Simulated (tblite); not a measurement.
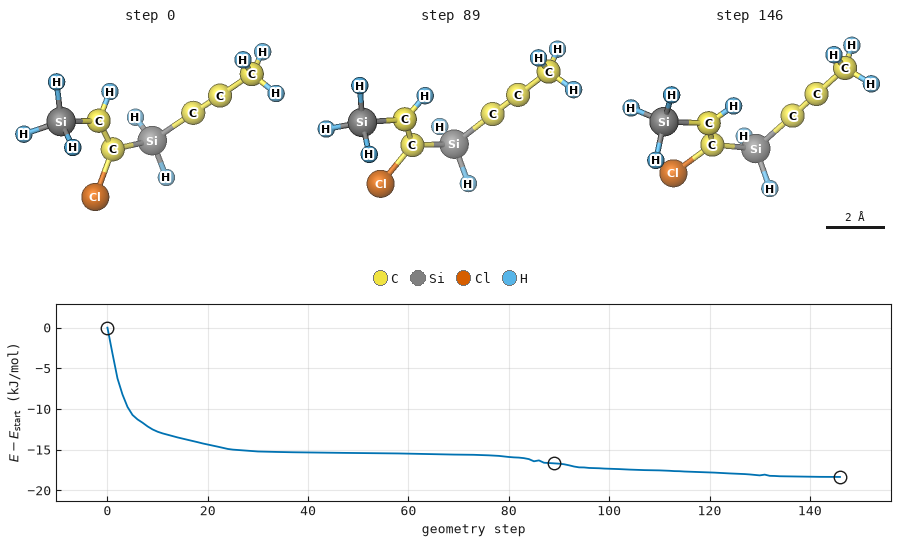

Frames of a relaxation of C5H9ClSi2, marked on the history of the run. Style: ball-and-stick. Shown from a free direction.

The calculation used tblite 0.8.0, GFN2-xTB geometry optimisation, gas phase. 

Describe the path.

Answer. The atom that moves furthest after the best rigid fit is the Cl atom (1.32 Å). Largest moves by element: Cl 1.32 Å, H 1.15 Å, C 0.44 Å, Si 0.31 Å. Some distances before and after: Cl–Si 3.449 → 3.216 Å, C–Si 1.841 → 1.883 Å, C–Si 1.879 → 1.843 Å, H–Si 1.493 → 1.466 Å. Bond angles that change, for instance: Si–C–H 110.0° → 119.7°, C–C–Si 130.4° → 124.4°, Si–C–C 122.1° → 128.1°. Among other motions, groups turn about C–Si by about 50°. Over 146 geometry steps the energy falls by 18.3 kJ/mol. Cost: 1.1 s on 1 thread of Arm Neoverse V2 (shared host). From step 0 to 89: the Cl atom moves most (0.78 Å), energy −16.7 kJ/mol. From step 89 to 146: an H atom moves most (0.74 Å), energy −1.67 kJ/mol.

```tsv
step	E − E(0), kJ/mol
0	0.00
1	-3.17
2	-6.23
3	-8.22
4	-9.74
5	-10.73
6	-11.27
7	-11.68
8	-12.13
9	-12.50
10	-12.78
17	-13.92
24	-14.90
31	-15.23
39	-15.32
46	-15.38
53	-15.41
60	-15.48
67	-15.56
74	-15.64
82	-15.96
89	-16.67
96	-17.23
103	-17.41
110	-17.53
117	-17.71
125	-17.93
132	-18.20
139	-18.30
146	-18.34
```
